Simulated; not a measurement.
# CH$_{4}$AlFS (SMILES C[S][AlH][F]): what the fields show

```yaml
atoms:
  - { symbol: C, position_ang: [-0.3943, 0.1096, 0.4608] }
  - { symbol: Al, position_ang: [0.8315, 1.3495, -2.1003] }
  - { symbol: F, position_ang: [0.9166, -0.2653, -2.5167] }
  - { symbol: S, position_ang: [-0.0115, 1.7921, -0.1585] }
  - { symbol: H, position_ang: [-0.1164, -0.6652, -0.2653] }
  - { symbol: H, position_ang: [0.1587, -0.0519, 1.3954] }
  - { symbol: H, position_ang: [-1.4717, 0.0494, 0.6632] }
  - { symbol: H, position_ang: [1.3476, 2.4514, -3.0953] }
```

Geometry: PBE0-D3(BJ)/def2-SVP.

The calculation used isolated molecule in a Gaussian basis; Kohn-Sham density functional theory, functional PBE0.

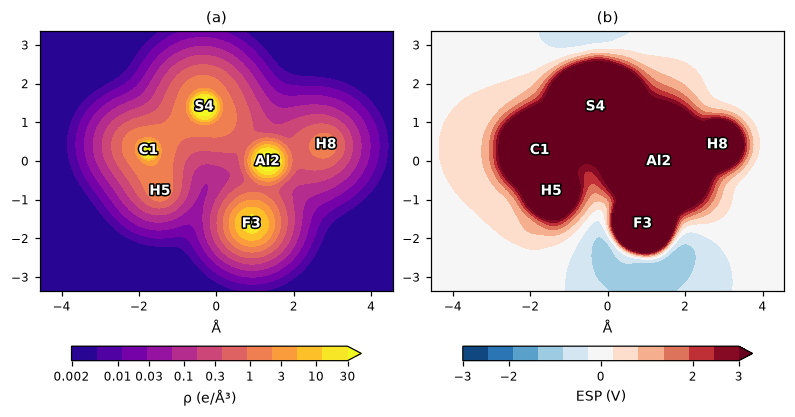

Figure 1. (a) total electron density; (b) molecular electrostatic potential on the plane of atoms F3, Al2 and H8.

> Read the bonding off the picture.

Atoms in the plane: C, Al, F, S and H. Al–F (1.67 Å): ρ is about 0.86 e/Å³ halfway. C–S (1.83 Å): the density is about 1.2 e/Å³ at the midpoint. Al–S (2.16 Å): ρ at the midpoint is about 0.72 e/Å³. C–H (1.10 Å): ρ at the midpoint is about 2 e/Å³. Al–H (1.57 Å): the density is about 0.58 e/Å³ at the midpoint. In this plane, outside the dense part of the molecule, the potential is most negative (−1.3 V) near F3.

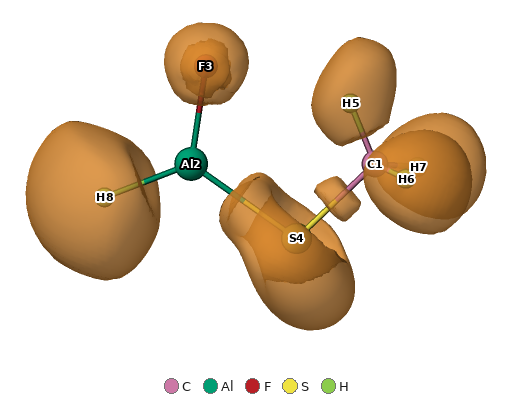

Figure 2. Isosurface of the ELF at 0.8 (orange), seen across its widest extent. Core shells and regions of very low density are left out.

> Where are the electrons localised?

At this value the surface marks out one region between bonded C–S atoms (shared pairs), four regions around hydrogen nuclei, one region on S in which the atom's valence shell and bonds are merged and one region wrapped around F (its valence shell).


Al–F (1.67 Å): the ELF peaks at about 0.85 in the valence shell of F, 0.6 Å from its nucleus, and is about 0.40 at the midpoint. C–S (1.83 Å): the ELF peaks at about 0.90 between the atoms (localised, covalent bonding).

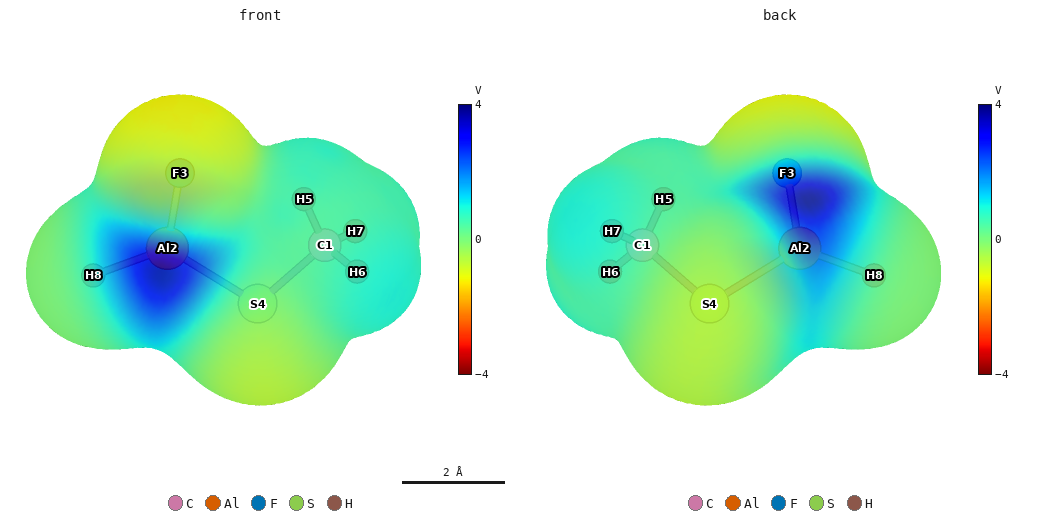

Figure 3. The electrostatic potential painted on the density surface at 0.002 e/bohr³, seen from the front and from behind; red is negative and blue positive.

> Describe the electrostatic potential map.

The most negative region (about −1.2 V) lies over F3, the most positive (about +3.5 V) over Al2.

> How polar is the molecule by this calculation?

Its dipole moment is 0.70 D.

Run time: the run behind this (8 atoms in its input) took 11 s of wall time on 2 threads of Intel Xeon at 2.5 GHz (Skylake/Cascade Lake). Command: `dft run input.yaml --threads 2 --pin off --max-ram 4350MiB --events-out events.jsonl --progress --plain --runs-dir runs`. The host was shared, and the program was a development build.
